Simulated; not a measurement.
# FH3Si···H2O···H2O: what the fields show

Input

```
crystal:
  periodic: [false, false, false]
  atoms:
    - {symbol: Si, position_ang: [-1.390037, -0.513934, -1.020537]}
    - {symbol: O, position_ang: [-0.299758, 0.283167, 1.505013]}
    - {symbol: H, position_ang: [-1.947841, -0.938060, -2.332549]}
    - {symbol: H, position_ang: [-1.559899, -1.604857, -0.043192]}
    - {symbol: H, position_ang: [-2.029499, 0.757624, -0.626037]}
    - {symbol: H, position_ang: [1.823681, 0.286833, -0.385724]}
    - {symbol: F, position_ang: [0.181566, -0.277425, -1.328544]}
    - {symbol: H, position_ang: [0.648551, 0.424830, 1.336332]}
    - {symbol: O, position_ang: [2.255138, 0.560001, 0.433401]}
    - {symbol: H, position_ang: [-0.624040, 1.111376, 1.863858]}
    - {symbol: H, position_ang: [2.942137, -0.089455, 0.598080]}
basis:
  gaussian: {orbitals: def2-TZVPP}
hamiltonian: {xc: pbe0, dispersion: d4}
output: {orbitals: {seedname: orbitals}}
```

Command:

```sh
dft run in.yaml --threads 4 --pin off --events-out ev --progress --plain --max-ram 9574MiB
```

The product side of a reaction path; geometry: PBE0-D4/def2-TZVP.

The calculation used RKS PBE0-D4/def2-TZVPP.

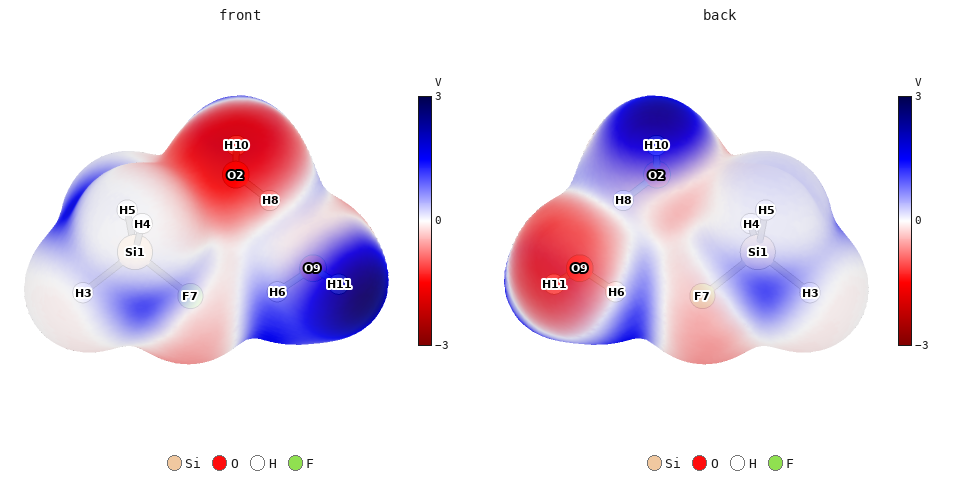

Figure 1. The molecular electrostatic potential painted on the density surface at 0.002 e/bohr³, seen from the front and from behind; the colour scale runs from red (negative) to blue (positive).

### Describe the electrostatic potential map.

The most negative region (about −1.6 V) lies over O2, the most positive (about +2.6 V) over H11. O2 is a likely acceptor of a hydrogen bond.

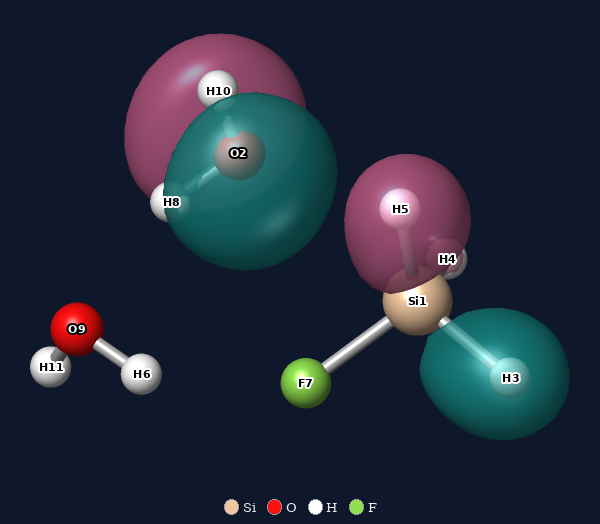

Figure 2. The HOMO at ±0.1 Å⁻³ᐟ² (teal and pink are the two phases), seen at an oblique angle.

### Describe this orbital and give its energy.

Its weight (Hirshfeld) is mainly on O2 (about 70 %) and Si1 (about 10 %); largely a lone pair of O2. Its energy is −8.61 eV.

The PBE0-D4/def2-TZVPP run behind this (11 atoms in its input) took 1.9 s of wall time on 4 threads of Arm Neoverse V2. The host was shared with other jobs. The program was a development build.
